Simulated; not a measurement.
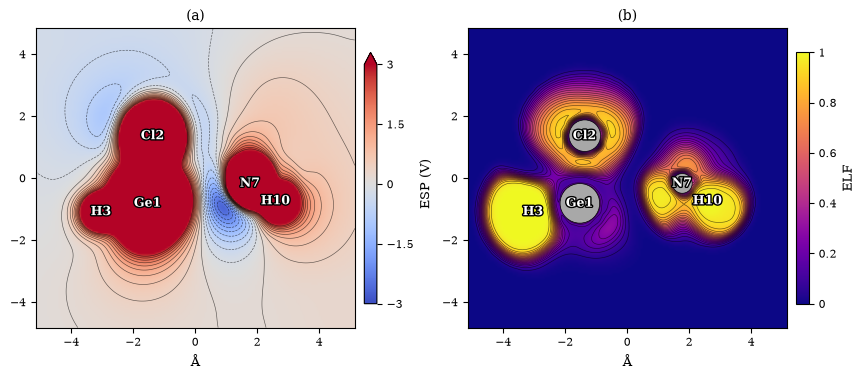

Figure. ClGeH₃···NH₃···NH₃. (a) molecular electrostatic potential; (b) electron localisation function on the plane of atoms Cl2, Ge1 and H3. Grey discs cover the atomic cores in the ELF map.

The calculation used UHF/def2-SVP.

```xyz
13

Ge   -0.8211   -0.0525   -2.3340
Cl    1.1673   -0.7216   -1.7106
H    -0.6722    0.2477   -3.8282
H    -1.7962   -1.1983   -2.1133
H    -1.1616    1.2151   -1.5652
H    -0.2779   -0.2642    1.2644
N    -1.1100   -0.7330    0.9514
H     2.0228    0.7064    0.7896
N     2.0819    1.0775    1.7218
H    -1.8280   -0.5711    1.6372
H    -0.9071   -1.7186    0.9542
H     1.3048    1.6981    1.8630
H     1.9974    0.3147    2.3696
```

Interpret the plot.

The plane passes through Ge, Cl, H and N nuclei. Ge1···N7 (3.37 Å): the ELF dips to about 0 between them. Ge–Cl (2.19 Å): the ELF peaks at about 0.85 in the valence shell of Cl, 0.8 Å from its nucleus, and is about 0.70 at the midpoint. N–H (1.01 Å): the ELF climbs to about 1 towards the hydrogen, as it does in any bond to H (a covalent bond by its length). Ge–H (1.53 Å): the ELF climbs to about 1 towards the hydrogen. The ELF also peaks beside Cl2, away from the bonds: lone-pair regions. Outside the dense part of the complex the potential is most negative (−2.5 V) near N7.

Run time: the run behind this (13 atoms in its input) needed 33 s of wall time on 4 threads of Arm Neoverse N1, with a peak memory of 0.43 GiB. Launch command: `dft run input.yaml --threads 4 --pin off --max-ram 5120MiB --backend cpu --events-out ev --progress --plain --runs-dir out`. The host was shared, and the program was a development build.
